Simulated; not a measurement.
# Li3C: one candidate structure, part 2 of 3

Aim: relax Li3C from this start, anti-ScCl3 type (R-3, No. 148), and see where it ends.

DFT PBE, scalar-relativistic, plane waves, PAW.

### 3 Rough relaxation on the coarse mesh (candidate A)

File input.yaml:

```yaml
crystal:
  lattice:
    - [2.4470349228, 1.4127962713, 4.5434757339]
    - [-2.4470349228, 1.4127962713, 4.5434757339]
    - [0.0, -2.8255925428, 4.5434757339]
  atoms:
    - { symbol: Li, position: [0.082, 0.4153, 0.7487] }
    - { symbol: Li, position: [0.7487, 0.082, 0.4153] }
    - { symbol: Li, position: [0.4153, 0.7487, 0.082] }
    - { symbol: Li, position: [0.918, 0.5847, 0.2513] }
    - { symbol: Li, position: [0.2513, 0.918, 0.5847] }
    - { symbol: Li, position: [0.5847, 0.2513, 0.918] }
    - { symbol: C, position: [0.3333, 0.3333, 0.3333] }
    - { symbol: C, position: [0.6667, 0.6667, 0.6667] }
basis:
  ecutwfc: 420
kpoints:
  mp_grid: { grid: [6, 6, 6] }
hamiltonian:
  xc: pbe
scf:
  occupations: { method: gaussian, width: 0.1 }
  lower_state_search: "off"
output:
  forces: true
  stress: true
  eigenvalues: true
relax:
  adjacent_minimum: "off"
  f_tol: 0.04
  max_steps: 70
  cell: { stress_tol: 0.4 }
```

On the command line:

```console
> dft run input.yaml --threads 1 --pin off --max-ram 2560MiB --backend cpu --events-out ev --progress --plain --runs-dir out
```

The program printed:

```text
Warning: RAYON_NUM_THREADS=1 ignored (pool sized by the plan → 1); use --threads N
Engine: dft, x86_64-unknown-linux-gnu
Pseudopotentials: kind: paw
Pseudopotential: Li, paw, valence charge 3, recommended cutoff 420 eV (normal), Li.paw
Pseudopotential: C, paw, valence charge 4, recommended cutoff 420 eV (normal), C.paw
Functional definition: PBE
  parameter kappa = 0.804
  parameter beta = 0.06672455060314922
  exchange = pbe_x(kappa = kappa, mu = beta*pi^2/3)
  correlation = pbe_c(beta = beta)
Crystal: 8 atoms, lattice volume = 94.245 Å³
Basis set: ecut = 420 eV, 1839 PW (Γ), exchange–correlation on 72×72×72 points (8 copies of the dense FFT grid, shifted against one another)
Bands: 21, of which v1, the nominal top of the filled ones, is band 13 counted from 1 (12 counted from 0)
Symmetry: 6 space group operations
Space group: R-3 (ITA 148), of the structure as read, at distance tolerance 4.6e-5 Å
k-points: 40 of 216
Non-local potential: Li, projectors of the file, l = 0: 3, l = 1: 2, l = 2: 1
Non-local potential: C, projectors of the file, l = 0: 2, l = 1: 2, l = 2: 1
PAW form: soft (Blöchl's): semilocal exchange-correlation on the pseudo side does not see the compensation charge
PAW one-centre angular grid: Li, 110 points (default); XC on 64 Gauss nodes
PAW one-centre angular grid: C, 110 points (default); XC on 64 Gauss nodes
Initial density: superposition of atomic densities (neutral atoms: chi_scale 0, normalization atom), corrected by the library's trained network
Initial wavefunctions: pseudopotential atomic-orbital guess
Functional: x = pbe(κ = 0.804, μ = 0.2195149727645171), c = pbe(β = 0.06672455060314922)
SCF iter   1: F=—  HF=-1724.648456 eV  |F-HF|=—  |Δ(HF+E_count)|=         —  Δρ=5.82e-3  dr2=4.06e-2  ethr=1.77e-3  ⟨swp⟩=6.0  Hψ=4112  notcnv=0  defer=2
preconditioner: auto → Kerker (q_TF=auto, 2.201 Å⁻¹)  [metal: Δε(μ)=0.025 eV  Ē_g=7.486 eV  σ=0.100 eV  W_gap=0.14  n_scr=14 (ndim 8)  ℏωp=14.3 eV  f_vac=0.000  D(μ)=2.26/eV (n_scr^D=14)]
SCF iter   2: F=—  HF=-1724.642558 eV  |F-HF|=—  |Δ(HF+E_count)|=   5.90e-3  Δρ=3.27e-3  dr2=1.65e-2  ethr=1.56e-4  ⟨swp⟩=1.0  Hψ=1160  notcnv=0  defer=5
SCF iter   3: F=—  HF=-1724.638884 eV  |F-HF|=—  |Δ(HF+E_count)|=   3.67e-3  Δρ=6.83e-4  dr2=1.01e-3  ethr=6.36e-5  ⟨swp⟩=1.9  Hψ=975  notcnv=0  defer=5
SCF iter   4: F=—  HF=-1724.638647 eV  |F-HF|=—  |Δ(HF+E_count)|=   2.37e-4  Δρ=1.14e-4  dr2=1.98e-5  ethr=3.89e-6  ⟨swp⟩=2.0  Hψ=907  notcnv=0  defer=5
SCF iter   5: F=—  HF=-1724.638639 eV  |F-HF|=—  |Δ(HF+E_count)|=   8.18e-6  Δρ=3.19e-5  dr2=1.29e-6  ethr=7.62e-8  ⟨swp⟩=1.8  Hψ=902  notcnv=0  defer=5
SCF iter   6: F=-1724.638639 eV  HF=-1724.638639 eV  |F-HF|=4.77e-9  |Δ(HF+E_count)|=   3.44e-7  Δρ=5.90e-6  dr2=4.90e-8  ethr=3.85e-10  ⟨swp⟩=7.8  Hψ=3468  notcnv=0
SCF 1 converged in 6 iterations: F = -1724.638639 eV  dr2 = 4.90e-8
relax step   1: F+E_penalty+E_count = -1724.63863916 eV  Δ(F+E_penalty+E_count) = +0.000e0 eV  max|allowed force component| = 1.445e-1 eV/Å  Δτ_max = 0.0000 Å  P = +6.796 GPa  Ω = 94.245 Å³  (6 SCF iters, dr2 threshold 1.00e-7 eV, accepted)
Crystal: 8 atoms, lattice volume = 106.600 Å³
Basis set: ecut = 420 eV, 2097 PW (Γ), exchange–correlation on 72×72×72 points (8 copies of the dense FFT grid, shifted against one another)
Initial density: handed on by an earlier stage of this run
Initial wavefunctions: those handed on with the density
iter 1 solved again at ethr=1.29e-3 eV; its pass at ethr=3.10e-3 eV (dr2=3.35e-1 eV) is discarded
SCF iter   1: F=—  HF=-1725.066242 eV  |F-HF|=—  |Δ(HF+E_count)|=         —  Δρ=1.10e-2  dr2=3.34e-1  ethr=1.29e-3  ⟨swp⟩=1.1  Hψ=5055  notcnv=0
preconditioner: auto → Kerker (q_TF=auto, 2.157 Å⁻¹)  [metal: Δε(μ)=0.063 eV  Ē_g=7.320 eV  σ=0.100 eV  W_gap=0.32  n_scr=14 (ndim 8)  ℏωp=13.5 eV  f_vac=0.000  D(μ)=1.45/eV (n_scr^D=8)]
SCF iter   2: F=—  HF=-1725.025353 eV  |F-HF|=—  |Δ(HF+E_count)|=   4.09e-2  Δρ=5.33e-3  dr2=8.36e-2  ethr=1.28e-3  ⟨swp⟩=1.0  Hψ=840  notcnv=0
SCF iter   3: F=—  HF=-1725.012041 eV  |F-HF|=—  |Δ(HF+E_count)|=   1.33e-2  Δρ=7.77e-4  dr2=1.09e-3  ethr=3.22e-4  ⟨swp⟩=1.1  Hψ=842  notcnv=0
SCF iter   4: F=—  HF=-1725.011875 eV  |F-HF|=—  |Δ(HF+E_count)|=   1.65e-4  Δρ=1.63e-4  dr2=5.29e-5  ethr=4.19e-6  ⟨swp⟩=2.0  Hψ=1170  notcnv=0
SCF iter   5: F=—  HF=-1725.011875 eV  |F-HF|=—  |Δ(HF+E_count)|=   3.76e-7  Δρ=3.96e-5  dr2=3.42e-6  ethr=2.04e-7  ⟨swp⟩=2.1  Hψ=1350  notcnv=0
SCF iter   6: F=-1725.011875 eV  HF=-1725.011875 eV  |F-HF|=1.22e-8  |Δ(HF+E_count)|=   4.32e-7  Δρ=1.45e-5  dr2=4.00e-7  ethr=3.08e-9  ⟨swp⟩=6.3  Hψ=3944  notcnv=0
SCF 2 converged in 6 iterations: F = -1725.011875 eV  dr2 = 4.00e-7
relax step   2: F+E_penalty+E_count = -1725.01187470 eV  Δ(F+E_penalty+E_count) = -3.732e-1 eV  max|allowed force component| = 1.117e-1 eV/Å  Δτ_max = 0.0884 Å  P = +3.276 GPa  Ω = 106.600 Å³  energy of the carried Pulay correction = -7.811e-3 eV  (6 SCF iters, dr2 threshold 8.00e-7 eV, accepted)
Crystal: 8 atoms, lattice volume = 116.527 Å³
Basis set: ecut = 420 eV, 2259 PW (Γ), exchange–correlation on 72×72×72 points (8 copies of the dense FFT grid, shifted against one another)
iter 1 solved again at ethr=4.31e-5 eV; its pass at ethr=3.10e-3 eV (dr2=1.12e-2 eV) is discarded
SCF iter   1: F=—  HF=-1725.152293 eV  |F-HF|=—  |Δ(HF+E_count)|=         —  Δρ=3.98e-3  dr2=1.10e-2  ethr=4.31e-5  ⟨swp⟩=1.8  Hψ=5494  notcnv=0
preconditioner: auto → none  [insulator: Δε(μ)=0.159 eV  Ē_g=6.943 eV  σ=0.100 eV  W_gap=0.73  n_scr=14 (ndim 8)  ℏωp=12.9 eV  f_vac=0.000  D(μ)=2.01/eV (n_scr^D=14)  ε∞_Penn≈4.4]
SCF iter   2: F=—  HF=-1725.151898 eV  |F-HF|=—  |Δ(HF+E_count)|=   3.95e-4  Δρ=1.78e-3  dr2=1.61e-3  ethr=4.25e-5  ⟨swp⟩=1.0  Hψ=840  notcnv=0
SCF iter   3: F=—  HF=-1725.152418 eV  |F-HF|=—  |Δ(HF+E_count)|=   5.19e-4  Δρ=3.41e-4  dr2=5.42e-5  ethr=6.18e-6  ⟨swp⟩=2.0  Hψ=1122  notcnv=0
SCF iter   4: F=—  HF=-1725.152451 eV  |F-HF|=—  |Δ(HF+E_count)|=   3.36e-5  Δρ=5.85e-5  dr2=1.98e-6  ethr=2.08e-7  ⟨swp⟩=2.0  Hψ=1355  notcnv=0
iter 5 did not close the SCF: its close was put off for the readings that it lacked (scf_convergence_deferred on its scf_iter line)
SCF iter   5: F=-1725.152453 eV  HF=-1725.152453 eV  |F-HF|=4.62e-9  |Δ(HF+E_count)|=   1.96e-6  Δρ=2.61e-6  dr2=1.08e-8  ethr=7.60e-9  ⟨swp⟩=3.0  Hψ=1398  notcnv=0
SCF iter   6: F=-1725.152453 eV  HF=-1725.152453 eV  |F-HF|=6.91e-11  |Δ(HF+E_count)|=   1.10e-9  Δρ=7.49e-7  dr2=6.26e-10  ethr=4.15e-11  ⟨swp⟩=1.3  Hψ=2410  notcnv=0
SCF 3 converged in 6 iterations: F = -1725.152453 eV  dr2 = 6.26e-10
relax step   3: F+E_penalty+E_count = -1725.15245318 eV  Δ(F+E_penalty+E_count) = -1.406e-1 eV  max|allowed force component| = 7.134e-2 eV/Å  Δτ_max = 0.0510 Å  P = +0.559 GPa  Ω = 116.527 Å³  energy of the carried Pulay correction = -1.343e-2 eV  (6 SCF iters, dr2 threshold 8.00e-7 eV, accepted)
[... from here on, the SCF cycles and remarks between the steps are left out ...]
relax step   4: F+E_penalty+E_count = -1725.17186206 eV  Δ(F+E_penalty+E_count) = -1.941e-2 eV  max|allowed force component| = 4.917e-2 eV/Å  Δτ_max = 0.0195 Å  P = -0.232 GPa  Ω = 119.687 Å³  energy of the carried Pulay correction = -1.511e-2 eV  (6 SCF iters, dr2 threshold 8.00e-7 eV, accepted)
relax step   5: F+E_penalty+E_count = -1725.17971152 eV  Δ(F+E_penalty+E_count) = -7.849e-3 eV  max|allowed force component| = 2.359e-2 eV/Å  Δτ_max = 0.0225 Å  P = -0.379 GPa  Ω = 118.810 Å³  energy of the carried Pulay correction = -1.465e-2 eV  (6 SCF iters, dr2 threshold 7.04e-7 eV, accepted)
relax step   6: F+E_penalty+E_count = -1725.19638334 eV  Δ(F+E_penalty+E_count) = -1.667e-2 eV  max|allowed force component| = 9.006e-2 eV/Å  Δτ_max = 0.0358 Å  P = -0.039 GPa  Ω = 114.078 Å³  energy of the carried Pulay correction = -1.209e-2 eV  (6 SCF iters, dr2 threshold 8.00e-7 eV, accepted)
relax step   7: F+E_penalty+E_count = -1725.21212752 eV  Δ(F+E_penalty+E_count) = -1.574e-2 eV  max|allowed force component| = 7.579e-2 eV/Å  Δτ_max = 0.0640 Å  P = +0.042 GPa  Ω = 109.454 Å³  energy of the carried Pulay correction = -9.481e-3 eV  (6 SCF iters, dr2 threshold 5.07e-7 eV, accepted)
relax step   8: F+E_penalty+E_count = -1725.23573904 eV  Δ(F+E_penalty+E_count) = -2.361e-2 eV  max|allowed force component| = 1.162e-1 eV/Å  Δτ_max = 0.1080 Å  P = -0.108 GPa  Ω = 104.330 Å³  energy of the carried Pulay correction = -6.448e-3 eV  (6 SCF iters, dr2 threshold 3.59e-7 eV, accepted)
relax step   9: F+E_penalty+E_count = -1725.27149115 eV  Δ(F+E_penalty+E_count) = -3.575e-2 eV  max|allowed force component| = 1.683e-1 eV/Å  Δτ_max = 0.1007 Å  P = -0.037 GPa  Ω = 99.170 Å³  energy of the carried Pulay correction = -3.232e-3 eV  (6 SCF iters, dr2 threshold 8.00e-7 eV, accepted)
relax step  10: F+E_penalty+E_count = -1725.32645080 eV  Δ(F+E_penalty+E_count) = -5.496e-2 eV  max|allowed force component| = 2.601e-1 eV/Å  Δτ_max = 0.1212 Å  P = +0.184 GPa  Ω = 93.472 Å³  energy of the carried Pulay correction = +5.226e-4 eV  (6 SCF iters, dr2 threshold 8.00e-7 eV, accepted)
relax step  11: F+E_penalty+E_count = -1725.41888461 eV  Δ(F+E_penalty+E_count) = -9.243e-2 eV  max|allowed force component| = 3.145e-1 eV/Å  Δτ_max = 0.1658 Å  P = +0.570 GPa  Ω = 87.885 Å³  energy of the carried Pulay correction = +4.433e-3 eV  (7 SCF iters, dr2 threshold 8.00e-7 eV, accepted)
relax step  12: F+E_penalty+E_count = -1725.47179940 eV  Δ(F+E_penalty+E_count) = -5.291e-2 eV  max|allowed force component| = 2.664e-1 eV/Å  Δτ_max = 0.1926 Å  P = +0.806 GPa  Ω = 84.215 Å³  energy of the carried Pulay correction = +7.136e-3 eV  (6 SCF iters, dr2 threshold 8.00e-7 eV, accepted)
relax step  13: F+E_penalty+E_count = -1725.52470269 eV  Δ(F+E_penalty+E_count) = -5.290e-2 eV  max|allowed force component| = 8.483e-2 eV/Å  Δτ_max = 0.1912 Å  P = +2.046 GPa  Ω = 79.982 Å³  energy of the carried Pulay correction = +1.040e-2 eV  (7 SCF iters, dr2 threshold 8.00e-7 eV, accepted)
relax step  14: F+E_penalty+E_count = -1725.55981297 eV  Δ(F+E_penalty+E_count) = -3.511e-2 eV  max|allowed force component| = 6.538e-3 eV/Å  Δτ_max = 0.0713 Å  P = -0.895 GPa  Ω = 85.652 Å³  energy of the carried Pulay correction = +6.064e-3 eV  (6 SCF iters, dr2 threshold 8.00e-7 eV, accepted)
relax step  15: F+E_penalty+E_count = -1725.56528013 eV  Δ(F+E_penalty+E_count) = -5.467e-3 eV  max|allowed force component| = 1.296e-3 eV/Å  Δτ_max = 0.0141 Å  P = +0.195 GPa  Ω = 84.238 Å³  energy of the carried Pulay correction = +7.118e-3 eV  (6 SCF iters, dr2 threshold 8.00e-7 eV, accepted)
relax step  16: F+E_penalty+E_count = -1725.62842926 eV  Δ(F+E_penalty+E_count) = -6.315e-2 eV  max|allowed force component| = 8.603e-3 eV/Å  Δτ_max = 0.0000 Å  P = +0.859 GPa  Ω = 84.238 Å³  stress off target by 1.39e0 GPa  SCF on the basis re-selected at this cell (its energy is not comparable with the rows above)  (6 SCF iters)
relax step  17: F+E_penalty+E_count = -1725.64538525 eV  Δ(F+E_penalty+E_count) = -1.696e-2 eV  max|allowed force component| = 6.347e-3 eV/Å  Δτ_max = 0.0176 Å  P = +0.230 GPa  Ω = 84.932 Å³  energy of the carried Pulay correction = -5.483e-4 eV  (6 SCF iters, dr2 threshold 8.00e-7 eV, accepted)
iter 1 solved again at ethr=8.96e-8 eV; its pass at ethr=3.10e-3 eV (dr2=2.33e-5 eV) is discarded
SCF iter   1: F=—  HF=-1725.646457 eV  |F-HF|=—  |Δ(HF+E_count)|=         —  Δρ=1.21e-4  dr2=7.14e-7  ethr=8.96e-8  ⟨swp⟩=2.8  Hψ=5659  notcnv=0
preconditioner: auto → Kerker (q_TF=auto, 2.240 Å⁻¹)  [metal: Δε(μ)=0.019 eV  Ē_g=8.146 eV  σ=0.100 eV  W_gap=0.11  n_scr=20 (ndim 8)  ℏωp=15.1 eV  f_vac=0.000  D(μ)=5.58/eV (n_scr^D=62)]
SCF iter   2: F=—  HF=-1725.646384 eV  |F-HF|=—  |Δ(HF+E_count)|=   7.31e-5  Δρ=6.22e-5  dr2=1.72e-7  ethr=2.75e-9  ⟨swp⟩=2.0  Hψ=1371  notcnv=0
iter 3 did not close the SCF: its close was put off for the readings that it lacked (scf_convergence_deferred on its scf_iter line)
SCF iter   3: F=-1725.646404 eV  HF=-1725.646404 eV  |F-HF|=3.67e-8  |Δ(HF+E_count)|=   2.01e-5  Δρ=3.74e-6  dr2=1.72e-9  ethr=6.62e-10  ⟨swp⟩=2.0  Hψ=1131  notcnv=0
iter 4 did not close the SCF: its close was put off for the readings that it lacked (scf_convergence_deferred on its scf_iter line)
SCF iter   4: F=-1725.646404 eV  HF=-1725.646404 eV  |F-HF|=1.63e-9  |Δ(HF+E_count)|=   3.57e-8  Δρ=7.18e-7  dr2=1.32e-10  ethr=6.62e-12  ⟨swp⟩=2.0  Hψ=1131  notcnv=0
iter 5 did not close the SCF: its close was put off for the readings that it lacked (scf_convergence_deferred on its scf_iter line)
SCF iter   5: F=-1725.646404 eV  HF=-1725.646404 eV  |F-HF|=3.41e-12  |Δ(HF+E_count)|=   1.64e-9  Δρ=9.66e-8  dr2=1.07e-11  ethr=1.00e-12  ⟨swp⟩=2.1  Hψ=1127  notcnv=0
SCF iter   6: F=-1725.646404 eV  HF=-1725.646404 eV  |F-HF|=4.55e-13  |Δ(HF+E_count)|=  4.55e-12  Δρ=2.92e-8  dr2=8.74e-13  ethr=1.00e-12  ⟨swp⟩=1.0  Hψ=1840  notcnv=0
SCF 18 converged in 6 iterations: F = -1725.646404 eV  dr2 = 8.74e-13
relax step  18: F+E_penalty+E_count = -1725.64640398 eV  Δ(F+E_penalty+E_count) = -1.019e-3 eV  max|allowed force component| = 6.470e-3 eV/Å  Δτ_max = 0.0000 Å  P = +0.244 GPa  Ω = 84.932 Å³  stress off target by 3.93e-1 GPa  SCF on the basis re-selected at this cell (its energy is not comparable with the rows above)  (6 SCF iters)
basis re-selected at this cell: Δ(F+E_penalty+E_count) = -1.019e-3 eV, ΔP = +0.014 GPa vs the last step (what re-selecting the basis moved, of the pressure what is left beyond the Pulay correction that the steps carried, after the strain that the cell walked since its last selection, with what the two solves' SCF thresholds leave and, on support functions, any second-order correction that the steps lacked; it is no measure of the basis error at this ecutwfc). This SCF's stress stands 3.93e-1 GPa from its target on what of the cell is left free (relax.cell.stress_tol is 4.00e-1 GPa) and its largest allowed force component is 6.47e-3 eV/Å (relax.f_tol is 4.00e-2 eV/Å): within both
SCF converged after 6 iterations
Free energy (F): -1725.646404 eV
Harris-Foulkes:  -1725.646404 eV  (|F-HF|=4.55e-13)
Internal energy: -1725.618529 eV  (E = F + TS)
E sigma→0 (E₀):  -1725.632466 eV
Entropy (-TS):   -0.027875 eV (-3.484 meV/atom)
Fermi energy:    3.305823 eV
--- Per-component energies (eV) ---
  E_band       = -501.307806
  E_kinetic    = 300.640710
  E_local      = -853.099688  (includes V_loc(G=0)·N_el)
  E_nonlocal   = -144.522654
  E_hartree    = 240.938383
  E_xc         = -158.565860
  E_vxc        = -199.523517  (∫ρ·V_xc dr)
  E_paw        = -322.726769  (= ΣΔE_a)
  E_vpaw       = -86.679574  (= ΣTr[D̂ρ^β])
  E_aug_tail   = 0.000143  (compensation charges beyond the density's cutoff)
  E_ewald      = -788.282793
  E_smearing   = -0.027875  (= −TS)
  E_closure    = -0.000000  (closes the sum)
  Σ components = -1725.646404   (vs F -1725.646404, Δ=0.00e0)
--- Forces (eV/Å), atoms counted from 1 ---
  atom   1  Li    -0.00646995    -0.00005312    -0.00112075
  atom   2  Li     0.00328098    -0.00557658    -0.00112075
  atom   3  Li     0.00318897     0.00562970    -0.00112075
  atom   4  Li     0.00646995     0.00005312     0.00112075
  atom   5  Li    -0.00328098     0.00557658     0.00112075
  atom   6  Li    -0.00318897    -0.00562970     0.00112075
  atom   7  C      0.00000000    -0.00000000     0.00023931
  atom   8  C     -0.00000000     0.00000000    -0.00023931
  max |Σ_I F_I| component: 1.60e-17 eV/Å
--- Stress (GPa, compression-positive) ---
        0.392555      -0.000000      -0.000000
        0.000000       0.392555       0.000000
       -0.000000       0.000000      -0.054135
  P = ⅓ Tr σ = 0.2437 GPa (2.437 kbar)
--- Band table (eV; the first three rows and the last of 40) ---
  k-point 0: bands = ["-41.8823", "-41.7856", "-41.7856", "-41.7331", "-41.7331", "-41.6669", "-5.6940", "-4.5362", "1.3594", "1.3594", "1.8592", "3.5470", "3.5470", "3.6266", "5.8704", "6.4859", "6.4859", "8.6630", "10.4367", "10.4367", "11.4384"]
  k-point 1: bands = ["-41.8757", "-41.7919", "-41.7817", "-41.7364", "-41.7292", "-41.6718", "-5.6292", "-4.6298", "1.4405", "1.4665", "1.8364", "3.1980", "3.4217", "3.5423", "6.2666", "6.4828", "6.7495", "8.5296", "10.1061", "10.5885", "11.0761"]
  k-point 2: bands = ["-41.8578", "-41.8094", "-41.7713", "-41.7453", "-41.7182", "-41.6849", "-5.4445", "-4.8713", "1.5703", "1.6176", "2.0816", "2.6656", "3.0896", "3.2957", "6.1908", "6.8603", "7.3728", "8.6567", "9.4606", "10.8143", "11.1285"]
  k-point 39: bands = ["-41.7652", "-41.7652", "-41.7651", "-41.7651", "-41.7635", "-41.7633", "-5.0467", "-5.0462", "1.5128", "1.5131", "1.8916", "1.8916", "1.8921", "1.8921", "8.0564", "8.0579", "10.0546", "10.0546", "10.0555", "10.0555", "12.2648"]
--- Relaxed structure (16 steps of the walk, 16 accepted, 2 SCFs on fresh bases) ---
  F+E_penalty+E_count = -1725.64640398 eV   max|allowed force component| = 6.470e-3 eV/Å   (the final SCF, on the basis selected at the relaxed cell)
  cell:  # Å, volume = 84.9324 Å³
    - [2.9071573931693844, 1.6784481035016718, 2.900986566392678]
    - [-2.9071573931693844, 1.6784481035016718, 2.900986566392678]
    - [-2.8467410789010856e-19, -3.356896207067193, 2.900986566355736]
  atoms:
    - { symbol: Li, position: [0.11611989104047366, 0.383931293758933, 0.7500437237095335] }
    - { symbol: Li, position: [0.7500437237095334, 0.11611989104047366, 0.3839312937589329] }
    - { symbol: Li, position: [0.3839312937589331, 0.7500437237095335, 0.11611989104047371] }
    - { symbol: Li, position: [0.8838801089595263, 0.6160687062410669, 0.24995627629046657] }
    - { symbol: Li, position: [0.24995627629046652, 0.8838801089595265, 0.6160687062410671] }
    - { symbol: Li, position: [0.6160687062410669, 0.24995627629046652, 0.8838801089595264] }
    - { symbol: C, position: [0.2500213583831074, 0.2500213583831074, 0.2500213583831074] }
    - { symbol: C, position: [0.7499786416168925, 0.7499786416168925, 0.7499786416168926] }
```

Run time: 43 s. Hardware: 1 thread of Intel Xeon 6975P-C (Granite Rapids), shared host; peak memory 0.42 GiB.

Step by step:

```csv
step,E - E(step 1) (eV/cell),largest force component (eV/Å),pressure (GPa),volume (Å³)
1,0.0000,0.1445,6.80,94.25
2,-0.3732,0.1117,3.28,106.60
3,-0.5138,0.0713,0.56,116.53
4,-0.5332,0.0492,-0.23,119.69
5,-0.5411,0.0236,-0.38,118.81
6,-0.5577,0.0901,-0.04,114.08
7,-0.5735,0.0758,0.04,109.45
8,-0.5971,0.1162,-0.11,104.33
9,-0.6329,0.1683,-0.04,99.17
10,-0.6878,0.2601,0.18,93.47
11,-0.7802,0.3145,0.57,87.88
12,-0.8332,0.2664,0.81,84.21
13,-0.8861,0.0848,2.05,79.98
14,-0.9212,0.0065,-0.90,85.65
15,-0.9266,0.0013,0.19,84.24
16,-0.9898,0.0086,0.86,84.24
17,-1.0067,0.0063,0.23,84.93
18,-1.0078,0.0065,0.24,84.93
```

Step 1 is the start. Steps 16, 18 each repeat the geometry before them on a plane-wave basis chosen anew, so the energy can jump there without any move.

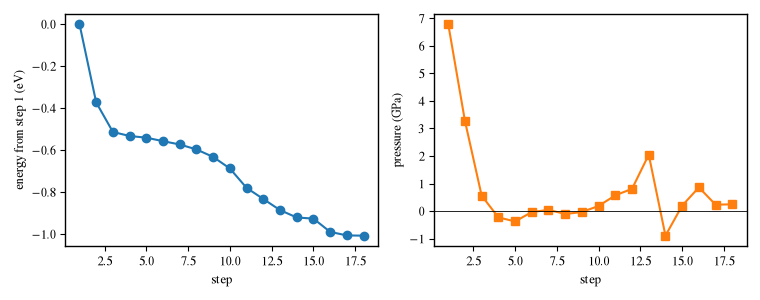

Energy and pressure along the relaxation.

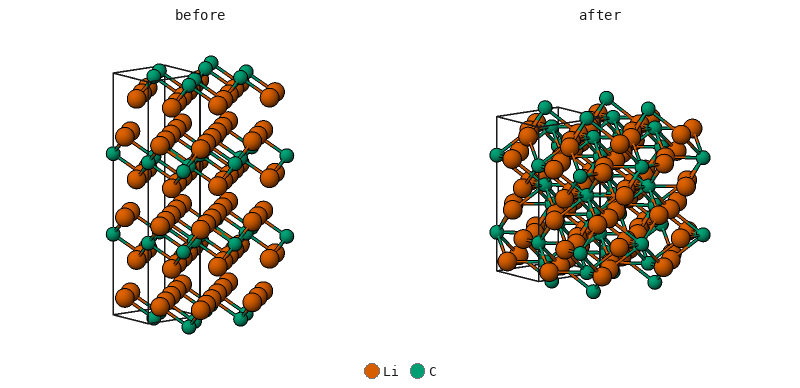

Before and after, at one scale.

Lengths and angles in the start's conventional setting:

|  | before | after | change |
| --- | --- | --- | --- |
| a (Å) | 4.894 | 5.814 | +18.8 % |
| b (Å) | 4.894 | 5.814 | +18.8 % |
| c (Å) | 13.630 | 8.703 | -36.2 % |
| volume (Å³/atom) | 11.78 | 10.62 | -9.9 % |
| shortest distance (Å) | 1.977 | 2.129 | +7.6 % |
| space group (0.01 Å) | R-3 | R-3c | changed |

[end of part 2 of 3]
